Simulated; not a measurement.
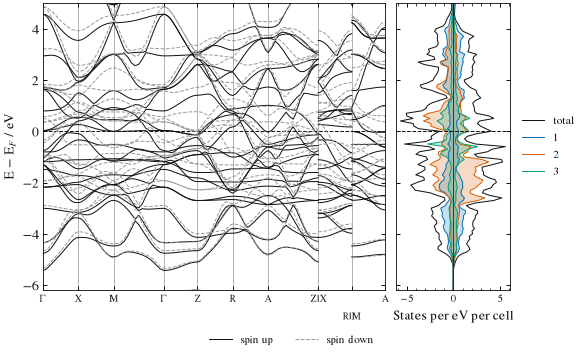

Band structure and density of states. Energies are counted from the Fermi level. The partial curves are projected on Löwdin-orthogonalised atomic shells. Spin-down states are drawn negative.

The material is Mn2B4Mo, space group P4/mmm (No. 123), 7 atoms in the cell.

Computed with an electronic-structure code: DFT PBE, scalar-relativistic, plane waves, PAW, spin-polarised, 8×8×8 k mesh, Gaussian smearing of 0.1 eV.

> The numbered curves are projections. Which is which? The candidates: B 2p, Mn 3d, Mo 4d.

1 is B 2p; 2 is Mn 3d; 3 is Mo 4d.

> Metal, semiconductor or insulator?

A metal: bands cross the Fermi level along this path.

The structure is an invented one, so it need not be a known or stable phase.

Time and hardware: the run behind this (3 SCF iterations) took 4.6 min of wall time on one thread of Intel Xeon Platinum 8259CL (Skylake/Cascade Lake). Shared host; development build.
